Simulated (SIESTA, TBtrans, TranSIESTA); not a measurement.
# Green-function transport: 5 layers of Pd in Nb(110), on the host's in-plane sites, part 3 of 3

Aim: how much does the transmission of 5 layers of Pd in Nb(110), on the host's in-plane sites hang on the level of theory, and what does each level cost? The current runs along the third cell vector; the first and last atoms are layers of the leads.

SIESTA 5.4.2, TranSIESTA 5.4.2 and TBtrans 5.4.2; PBE, numerical atomic orbitals (DZP), PseudoDojo norm-conserving files converted to PSML; other levels are named step by step (the session's first sound run).

So far, conductance (G₀): step 4 (T(E) at 0 V, case PBE, DZP) 0.416; step 6 (T(E) at 0 V, case basis SZP) 0.410; step 8 (transmission at zero bias, case two zetas on s and p semicore shells) 0.415.

In doubt: a PseudoDojo file used here is known to give poor structures and forces (steps 10, 14, 15), which bears on pressures, cells, forces and phonons.

## (10) Transmission at zero bias, case basis TZP

This step: PBE, numerical atomic orbitals (TZP), PseudoDojo norm-conserving files converted to PSML; open system by non-equilibrium Green functions (TBtrans 5.4.2).

The input, TBT.fdf:

```
TS.Voltage 0 eV
%block TBT.k
  16 0 0 0.0
  0 18 0 0.0
  0 0 1 0.0
%endblock TBT.k
%block TBT.Contour.line
  from -1.02 eV to 1.02 eV
  delta 0.04 eV
  method mid-rule
%endblock TBT.Contour.line
TBT.T.Bulk true
TBT.DOS.Gf true
TBT.T.Eig 0
TBT.Elecs.Eta 0.0001 eV
%include DEV.fdf
```

Command:

```bash
$ OMP_NUM_THREADS=1 mpirun -n 4 tbtrans TBT.fdf > tzp.tbt0.out
```

Output:

```text
[set-up: chosen lines alone; mixer, timer, moment and ruler lines and repeats of a warning are left out throughout]
                           *  WELCOME TO TBtrans  *
reinit: Reading from file TBT.fdf
reinit: System Label: DEV
tbt: Number of transport k-points = 146
tbt: Electronic temperature (reference)             =  300.0000 K
tbt: No applied bias
tbt:           >> Electrodes <<
tbt: >> Left
tbt:   Chemical shift                               =    0.000000 eV
tbt:   Electronic temperature                       =  300.000000 K
[...]
tbt:   Electronic temperature                       =  300.000000 K
tbt:   Electrode self-energy imaginary Eta          =  0.1000E-03 eV
ts:              >> TBtrans contour <<
 Left principal cell is perfect!
 Right principal cell is perfect!
Region (10): [A]-device
  [ 5 -- 14 ]
  [ 1 -- 4 ]
  [ 5 -- 8 ]
  [ 15 -- 18 ]
  [ 11 -- 14 ]
Region (3): [TRI] device region
tbt: [memory] sum of electrode and sparse: 17.572 MB
tbt: Estimated file size of DEV.TBT.nc: 12.878 MB
[...]
Currents (ensure entire Fermi function window):
Left -> Right, V [V] / I [A]:  0.00000     V /  0.00000     A
Left -> Right, V [V] / P [W]:  0.00000     V /  0.00000     W
```

The job ended after 1.7 min (4 MPI ranks of AMD EPYC 9R14 (Zen 4), shared host; peak memory 0.26 GiB).

One spin. The transmission by energy, zero at the Fermi level:

```tsv
energy (eV)	transmission
-1.000	0.472
-0.840	0.429
-0.680	0.369
-0.640	0.388
-0.520	0.332
-0.400	0.393
-0.240	0.507
-0.160	0.530
-0.080	0.489
0.000	0.406
0.080	0.363
0.240	0.319
0.400	0.279
0.520	0.242
0.680	0.173
0.840	0.185
1.000	0.215
```

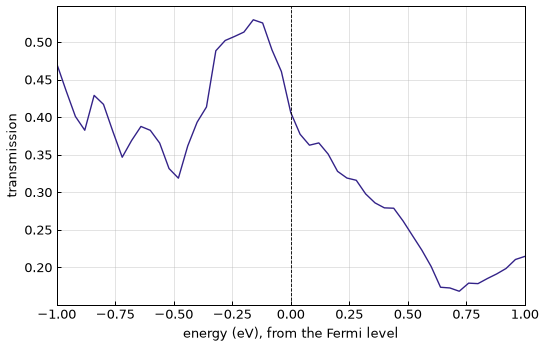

Transmission against energy.

The conductance is 0.416 G0, within 0.5 % of that of the case PBE, DZP. Per area that is a resistance of 0.00242 Ω µm², or 1.88 fΩ m² once the contact resistance of the lead's 1.888 channels (thermal mean) is taken off.

## (11) Self-consistent junction, 0 V, case functional LDA

This step: LDA, numerical atomic orbitals (DZP), PseudoDojo norm-conserving files converted to PSML; open system by non-equilibrium Green functions (TranSIESTA 5.4.2).

Changed here: functional LDA. The functional moves the levels of the channel against the Fermi level. The electrode was run again at this level first.

The input, DEV.fdf:

```
SystemLabel DEV
NumberOfAtoms 18
NumberOfSpecies 2
%block ChemicalSpeciesLabel
  1 41 Nb
  2 46 Pd
%endblock ChemicalSpeciesLabel
LatticeConstant 1.0 Ang
%block LatticeVectors
  3.320000 0.000000 0.000000
  1.660000 2.347595 0.000000
  0.000000 0.000000 40.328017
%endblock LatticeVectors
AtomicCoordinatesFormat Ang
%block AtomicCoordinatesAndAtomicSpecies
  0.000000 0.000000 1.173797 1
  1.660000 0.000000 3.521392 1
  0.000000 0.000000 5.868986 1
  1.660000 0.000000 8.216581 1
  0.000000 0.000000 10.564175 1
  1.660000 0.000000 12.911770 1
  0.000000 0.000000 15.066496 2
  1.660000 0.000000 17.028354 2
  0.000000 0.000000 18.990211 2
  1.660000 0.000000 20.952069 2
  0.000000 0.000000 22.913927 2
  1.660000 0.000000 25.068653 1
  0.000000 0.000000 27.416247 1
  1.660000 0.000000 29.763842 1
  0.000000 0.000000 32.111436 1
  1.660000 0.000000 34.459031 1
  0.000000 0.000000 36.806625 1
  1.660000 0.000000 39.154220 1
%endblock AtomicCoordinatesAndAtomicSpecies
XC.Functional LDA
XC.Authors PW92
PAO.BasisSize DZP
PAO.EnergyShift 0.01 Ry
PAO.SplitNorm 0.15
Mesh.Cutoff 300 Ry
ElectronicTemperature 300 K
Spin non-polarized
MaxSCFIterations 200
SCF.MustConverge true
SCF.DM.Tolerance 0.002
SCF.H.Tolerance 0.03 eV
TS.SCF.DM.Tolerance 0.0001
TS.SCF.H.Tolerance 2.205e-04 Ry
SCF.Mixer.Method Pulay
SCF.Mixer.Weight 0.05
SCF.Mixer.History 10
WriteMullikenPop 1
%block kgrid.MonkhorstPack
  8 0 0 0.0
  0 10 0 0.0
  0 0 2 0.0
%endblock kgrid.MonkhorstPack
%block TS.Elecs
  Left
  Right
%endblock TS.Elecs
%block TS.Elec.Left
  HS ELEC.TSHS
  DM-init bulk
  chemical-potential Left
  semi-inf-direction -A3
  electrode-position 1
  bulk true
  Eta 0.0001 eV
  Out-of-core true
  tbt.Out-of-core false
%endblock TS.Elec.Left
%block TS.Elec.Right
  HS ELEC.TSHS
  DM-init bulk
  chemical-potential Right
  semi-inf-direction +A3
  electrode-position end -1
  bulk true
  Eta 0.0001 eV
  Out-of-core true
  tbt.Out-of-core false
%endblock TS.Elec.Right
%block TS.ChemPots
  Left
  Right
%endblock TS.ChemPots
%block TS.ChemPot.Left
  mu V/2
  contour.eq
    begin
      C-Left
      T-Left
    end
%endblock TS.ChemPot.Left
%block TS.Contour.C-Left
  part circle
  from -110.0 eV + V/2 to -10 kT + V/2
  points 40
  method g-legendre
%endblock TS.Contour.C-Left
%block TS.Contour.T-Left
  part tail
  from prev to inf
  points 10
  method g-fermi
%endblock TS.Contour.T-Left
%block TS.ChemPot.Right
  mu -V/2
  contour.eq
    begin
      C-Right
      T-Right
    end
%endblock TS.ChemPot.Right
%block TS.Contour.C-Right
  part circle
  from -110.0 eV - V/2 to -10 kT - V/2
  points 40
  method g-legendre
%endblock TS.Contour.C-Right
%block TS.Contour.T-Right
  part tail
  from prev to inf
  points 10
  method g-fermi
%endblock TS.Contour.T-Right
TS.Elecs.Neglect.Principal true
TS.Contours.Eq.Pole 2.5 eV
%block TS.Contours.nEq
  neq
%endblock TS.Contours.nEq
%block TS.Contour.nEq.neq
  part line
  from -|V|/2 - 5 kT to |V|/2 + 5 kT
  delta 0.02 eV
  method mid-rule
%endblock TS.Contour.nEq.neq
Diag.ParallelOverK true
SaveElectrostaticPotential true
DM.UseSaveDM true
SolutionMethod transiesta
TS.Voltage 0 eV
TS.SCF.dQ.Converge false
TS.Contours.nEq.Eta 0.005 eV
```

Command:

```bash
$ OMP_NUM_THREADS=1 mpirun -n 4 siesta DEV.fdf > lda.scf0.out
```

Output:

```text
[...]
initatomlists: Number of atoms, orbitals, and projectors:     18   342   324
siesta: k-grid: Number of k-points = 93
ts: Voltage                                         =    0.0000 Volts
Attempting to read DM, EDM from TSDE file... Failed...
Attempting to read DM from file... Failed...
InitMesh: MESH = 30 x 30 x 432 = 388800
[...]
iscf     Eharris(eV)        E_KS(eV)     FreeEng(eV)     dDmax    Ef(eV) dHmax(eV)
[...]
ts-scf:   36   -46011.032841   -46011.051033   -46011.051033  0.000213 -5.439058  0.003784
[...]
ts-scf:   38   -46011.058389   -46011.049531   -46011.049531  0.000155 -5.439058  0.007432
ts-q:   153.978    50.979     1.026    50.979     1.017 -0.628E-03
ts-scf:   39   -46011.040544   -46011.045084   -46011.045084  0.000058 -5.439058  0.001194
[...]
SCF Convergence by DM+H criterion
max |DM_out - DM_in|         :     0.0000575724
max |H_out - H_in|      (eV) :     0.0011939053
     Q(TS) - Q(dev)          :    -0.0006278393
SCF cycle converged after 39 iterations
Total charge                  [Q]  :    258.99937
Excess charge                [dQ]  : -6.27839E-04
siesta:         Total =  -40402.274224
siesta:         Fermi =      -5.439058
Job completed
```

Wall time 4.9 min (4 MPI ranks); peak memory 1.2 GiB.

The open region is not held to a fixed charge; it ends 6.3e-4 electron under neutrality, which is small. The largest force on an atom between the electrode layers and over 3 Å from them is 1.2 eV/Å, so this geometry lies well off its minimum at this level.

## (12) Transmission at zero bias, case functional LDA

This step: LDA, numerical atomic orbitals (DZP), PseudoDojo norm-conserving files converted to PSML; open system by non-equilibrium Green functions (TBtrans 5.4.2).

TBT.fdf is that of step 10.

Command:

```bash
$ OMP_NUM_THREADS=1 mpirun -n 4 tbtrans TBT.fdf > lda.tbt0.out
```

Output:

```text
[set-up: chosen lines alone; mixer, timer, moment and ruler lines and repeats of a warning are left out throughout]
                           *  WELCOME TO TBtrans  *
reinit: Reading from file TBT.fdf
reinit: System Label: DEV
tbt: Number of transport k-points = 146
tbt: Electronic temperature (reference)             =  300.0000 K
tbt: No applied bias
tbt:           >> Electrodes <<
tbt: >> Left
tbt:   Chemical shift                               =    0.000000 eV
tbt:   Electronic temperature                       =  300.000000 K
[...]
tbt:   Electronic temperature                       =  300.000000 K
tbt:   Electrode self-energy imaginary Eta          =  0.1000E-03 eV
ts:              >> TBtrans contour <<
 Left principal cell is perfect!
 Right principal cell is perfect!
Region (10): [A]-device
  [ 5 -- 14 ]
  [ 1 -- 4 ]
  [ 5 -- 8 ]
  [ 15 -- 18 ]
  [ 11 -- 14 ]
Region (3): [TRI] device region
tbt: [memory] sum of electrode and sparse: 10.088 MB
tbt: Estimated file size of DEV.TBT.nc: 9.810 MB
[...]
Currents (ensure entire Fermi function window):
Left -> Right, V [V] / I [A]:  0.00000     V /  0.00000     A
Left -> Right, V [V] / P [W]:  0.00000     V /  0.00000     W
```

The job ended after 52 s (4 MPI ranks; peak memory 0.23 GiB).

One spin. Table of transmission by energy, zero at the Fermi level:

```tsv
energy (eV)	transmission
-1.000	0.470
-0.880	0.387
-0.840	0.438
-0.760	0.376
-0.640	0.380
-0.600	0.382
-0.520	0.338
-0.400	0.405
-0.280	0.508
-0.160	0.534
-0.040	0.458
0.000	0.411
0.040	0.382
0.160	0.355
0.280	0.328
0.400	0.291
0.520	0.258
0.640	0.191
0.760	0.198
0.880	0.199
1.000	0.225
```

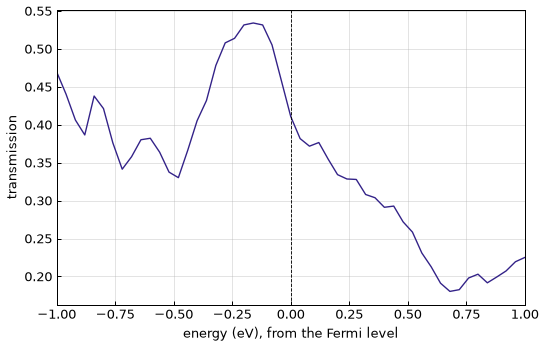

Transmission against energy.

The conductance is 0.421 G0, 1.2 % over that of the case PBE, DZP. Per area that is a resistance of 0.00239 Ω µm², or 1.87 fΩ m² once the contact resistance of the lead's 1.911 channels (thermal mean) is taken off.

## (13) The ladder of levels

This step: transmission of one junction over levels of basis, functional and code, with cost (SIESTA post-processed).

The levels are set side by side. They share one geometry, unless a row names other leads, so they differ by the settings that each row names.

Times from shared hosts. Ladder, by row:

```tsv
level	program	T at E_F, sum over listed spins	conductance (G0)	r.m.s. of T(E) from the first row	core-minutes, all zero-bias steps
PBE, DZP	TBtrans	0.4057	0.4156	0	30.23
basis SZP	TBtrans	0.4086	0.4104	0.02388	9.5
two zetas on s and p semicore shells	TBtrans	0.4049	0.4147	0.007763	49.62
basis TZP	TBtrans	0.4063	0.4164	0.002581	71.25
functional LDA	TBtrans	0.4108	0.4206	0.01094	23.92
```

1e-10 stands for smaller values and for energies where a level's lead has no channel. Table of transmission by energy, zero at the Fermi level:

```tsv
energy (eV)	PBE, DZP	basis SZP	two zetas on s and p semicore shells	basis TZP	functional LDA
-1.000	0.470	0.442	0.473	0.472	0.470
-0.840	0.432	0.407	0.442	0.429	0.438
-0.800	0.414	0.407	0.423	0.417	0.421
-0.640	0.382	0.379	0.396	0.388	0.380
-0.600	0.380	0.378	0.389	0.382	0.382
-0.400	0.390	0.364	0.396	0.393	0.405
-0.240	0.508	0.467	0.525	0.507	0.514
-0.200	0.512	0.486	0.510	0.513	0.532
-0.160	0.530	0.503	0.521	0.530	0.534
-0.120	0.525	0.505	0.515	0.525	0.532
0.000	0.406	0.409	0.405	0.406	0.411
0.200	0.331	0.308	0.325	0.328	0.334
0.400	0.280	0.242	0.292	0.279	0.291
0.600	0.202	0.169	0.201	0.201	0.213
0.800	0.176	0.146	0.183	0.178	0.203
1.000	0.213	0.196	0.212	0.215	0.225
```

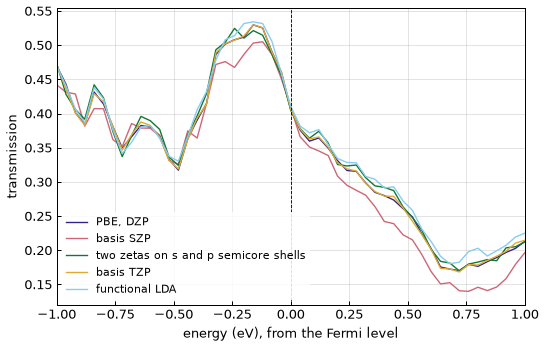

Transmission, plotted against energy.

## (14) Self-consistent junction, 0 V: shift = 0.005

This step: PBE, numerical atomic orbitals (DZP), PseudoDojo norm-conserving files converted to PSML; open system by non-equilibrium Green functions (TranSIESTA 5.4.2).

Changed here: energy shift 0.005 Ry. The energy shift sets how far the orbitals reach: a smaller one gives longer tails, which matter for tunnelling. The electrode was run again at this level first.

Changes to DEV.fdf since step 11:

```diff
@@ -34,6 +34,6 @@
 %endblock AtomicCoordinatesAndAtomicSpecies
-XC.Functional LDA
-XC.Authors PW92
+XC.Functional GGA
+XC.Authors PBE
 PAO.BasisSize DZP
-PAO.EnergyShift 0.01 Ry
+PAO.EnergyShift 0.005 Ry
 PAO.SplitNorm 0.15
```

Command:

```bash
$ OMP_NUM_THREADS=1 mpirun -n 4 siesta DEV.fdf > dzp.v0.scf0.out
```

Output:

```text
[...]
initatomlists: Number of atoms, orbitals, and projectors:     18   342   324
siesta: k-grid: Number of k-points = 93
ts: Voltage                                         =    0.0000 Volts
Attempting to read DM, EDM from TSDE file... Failed...
Attempting to read DM from file... Failed...
InitMesh: MESH = 30 x 30 x 432 = 388800
[...]
iscf     Eharris(eV)        E_KS(eV)     FreeEng(eV)     dDmax    Ef(eV) dHmax(eV)
[...]
ts-scf:   24   -46064.956475   -46064.953673   -46064.953673  0.000109 -6.204776  0.011121
[...]
ts-scf:   26   -46064.952900   -46064.953104   -46064.953104  0.000031 -6.204776  0.003091
ts-q:   154.228    51.228     0.775    51.228     0.767 -0.599E-03
ts-scf:   27   -46064.954990   -46064.954035   -46064.954035  0.000018 -6.204776  0.001458
[...]
SCF Convergence by DM+H criterion
max |DM_out - DM_in|         :     0.0000175682
max |H_out - H_in|      (eV) :     0.0014584199
     Q(TS) - Q(dev)          :    -0.0005988121
SCF cycle converged after 27 iterations
Total charge                  [Q]  :    258.99940
Excess charge                [dQ]  : -5.98812E-04
siesta:         Total =  -40458.496244
siesta:         Fermi =      -6.204776
Job completed
```

Wall time 4.7 min (4 MPI ranks); peak memory 1.4 GiB.

The open region is not held to a fixed charge; it ends 6.0e-4 electron under neutrality, which is small. The largest force on an atom between the electrode layers and over 3 Å from them is 1.4 eV/Å, so this geometry lies well off its minimum at this level.

## (15) T(E) at 0 V: shift = 0.005

This step: PBE, numerical atomic orbitals (DZP), PseudoDojo norm-conserving files converted to PSML; open system by non-equilibrium Green functions (TBtrans 5.4.2).

TBT.fdf is that of step 12.

Command:

```bash
$ OMP_NUM_THREADS=1 mpirun -n 4 tbtrans TBT.fdf > dzp.v0.tbt0.out
```

Output:

```text
[set-up: chosen lines alone; mixer, timer, moment and ruler lines and repeats of a warning are left out throughout]
                           *  WELCOME TO TBtrans  *
reinit: Reading from file TBT.fdf
reinit: System Label: DEV
tbt: Number of transport k-points = 146
tbt: Electronic temperature (reference)             =  300.0000 K
tbt: No applied bias
tbt:           >> Electrodes <<
tbt: >> Left
tbt:   Chemical shift                               =    0.000000 eV
tbt:   Electronic temperature                       =  300.000000 K
[...]
tbt:   Electronic temperature                       =  300.000000 K
tbt:   Electrode self-energy imaginary Eta          =  0.1000E-03 eV
ts:              >> TBtrans contour <<
 Left principal cell is perfect!
 Right principal cell is perfect!
Region (10): [A]-device
  [ 5 -- 14 ]
  [ 1 -- 4 ]
  [ 5 -- 8 ]
  [ 15 -- 18 ]
  [ 11 -- 14 ]
Region (3): [TRI] device region
tbt: [memory] sum of electrode and sparse: 11.633 MB
tbt: Estimated file size of DEV.TBT.nc: 9.810 MB
[...]
Currents (ensure entire Fermi function window):
Left -> Right, V [V] / I [A]:  0.00000     V /  0.00000     A
Left -> Right, V [V] / P [W]:  0.00000     V /  0.00000     W
```

Elapsed: 52 s, on 4 MPI ranks; peak memory 0.23 GiB.

One spin. The transmission by energy, zero at the Fermi level:

```tsv
energy (eV)	transmission
-1.000	0.465
-0.880	0.383
-0.840	0.429
-0.760	0.382
-0.640	0.391
-0.520	0.331
-0.400	0.394
-0.280	0.498
-0.160	0.520
-0.120	0.520
-0.040	0.463
0.000	0.403
0.040	0.374
0.160	0.342
0.280	0.310
0.400	0.280
0.520	0.236
0.640	0.164
0.760	0.169
0.880	0.185
1.000	0.206
```

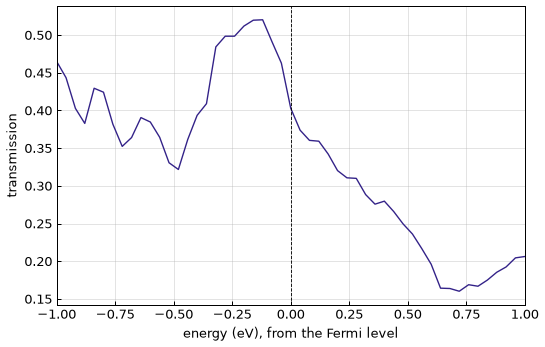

Transmission against energy.

The conductance is 0.414 G0, within 0.5 % of that of the case PBE, DZP. Per area that is a resistance of 0.00243 Ω µm², or 1.89 fΩ m² once the contact resistance of the lead's 1.886 channels (thermal mean) is taken off.

## (16) Outcome

```yaml
conductance_pbe_dzp: 0.416 G₀
conductance_basis_szp: 0.410 G₀
conductance_two_zetas_on_s_and_p_semicore_shells: 0.415 G₀
conductance_basis_tzp: 0.416 G₀
conductance_functional_lda: 0.421 G₀
conductance_energy_shift_0p005_ry_no_harm_here: 0.414 G₀
```

In words: The conductance is 0.416 G0 by PBE, DZP and spans 0.410 (basis SZP) to 0.421 G0 (functional LDA) over the 5 levels of the ladder counted here; side tests aren't counted. So the choice hardly matters here. In the case PBE, DZP the junction passes 22 % of what the lead's channels allow. Among rungs that give a conductance the cost spans 9.5 to 71 core-minutes on shared hosts, where costs within about 30 % count as alike and the number of cycles enters too; among the ladder's rungs the cheapest within 10 % of the conductance by PBE, DZP is basis SZP, a match at the Fermi level that need not hold over the whole curve. The geometry stands as built, unrelaxed; at zero bias the first case bears forces up to 1.4 eV/Å on atoms away from the electrode layers. The transverse mesh and the energy step were not refined, so the conductance is not shown to be converged. TranSIESTA warns that the electrodes have fewer than the 20 k-points along the current that it recommends. The film keeps the host's in-plane lattice and layer stacking, a strained phase that need not be stable. bcc stacking is not the stable structure of Pd, so the film is a hypothetical or metastable phase. Of the session's 19 records, 5 are not shown: repeated electrode runs and relaxations, cycles of the same form as earlier ones, some side tests of settings, or summaries that rest on unsound runs.

[Logs are printed without paths, hosts, clocks, repeated set-up lines and the standing remarks that a program may print on its own settings, such as how far it seeks lower states.]

[Hosts, paths, dates, database ids (printed as entryN), source tags and the programs' standing remarks are cut or masked in the printed files.]

[The hand estimate by Mott's formula is printed only where it lies within 25 % of the full integral.]
